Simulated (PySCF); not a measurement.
Consider C5H5F2O (doublet).

```xyz
13

F     2.7547   -0.6900    0.9483
C     2.1850    0.1053    0.0089
F     2.7457   -0.2573   -1.1714
C     0.7013   -0.0609   -0.0185
C    -0.0635   -1.1099   -0.2363
C    -1.5085   -0.8089   -0.1645
C    -1.4326    0.7109    0.1565
O    -0.0443    1.0808    0.2274
H     2.4647    1.1479    0.2210
H    -2.0147   -1.0087   -1.1092
H    -2.0053   -1.3746    0.6239
H    -1.8889    0.9487    1.1203
H    -1.8980    1.3171   -0.6242
```

Geometry: GFN2-xTB.

Level of theory: PySCF, UKS B3LYP, pcH-1 on C F H O, non-relativistic, mean-field spin-orbit, GIAO.

**Predict the electron density, electron localisation function and spin density between the atoms.**

C–C (1.32 Å): the density is about 2.4 e/Å³ at the midpoint; the ELF peaks at about 0.90 between the atoms (a short, multiple covalent bond).
C–O (1.39 Å): ρ at the midpoint is about 2.2 e/Å³, with its minimum of 1.9 e/Å³ about 0.5 Å from C; the ELF peaks at about 0.85 between the atoms; a polar covalent bond.
C–H (1.10 Å): ρ is about 2.2 e/Å³ halfway; the ELF climbs to about 1 towards the hydrogen, as it does in any bond to H; a covalent bond by its length.
C–O (1.44 Å): the density is about 1.9 e/Å³ at the midpoint, with its minimum of 1.7 e/Å³ about 0.5 Å from C; the ELF peaks at about 0.90 between the atoms, as expected for a shared but strongly polarised pair.
The unpaired spin (1 electron) lies mostly on C5 (about 0.8), in electrons by Hirshfeld's partition.

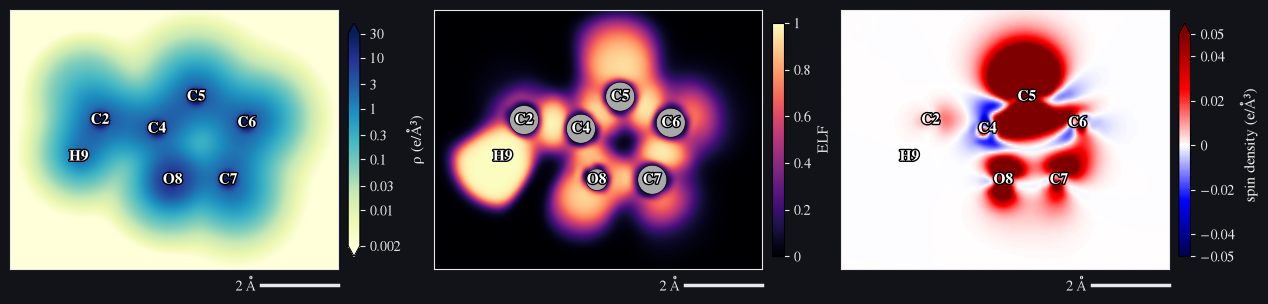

Computed electron density, electron localisation function and spin density on the plane of atoms C4, C5 and C6, in this order. Grey discs cover the atomic cores in the ELF map. 

The PySCF run behind this (13 atoms in its input) took 51 s (wall time) on one thread of Arm Neoverse V2, with a peak memory of 0.99 GiB. The host was shared with other jobs, which can slow a run.
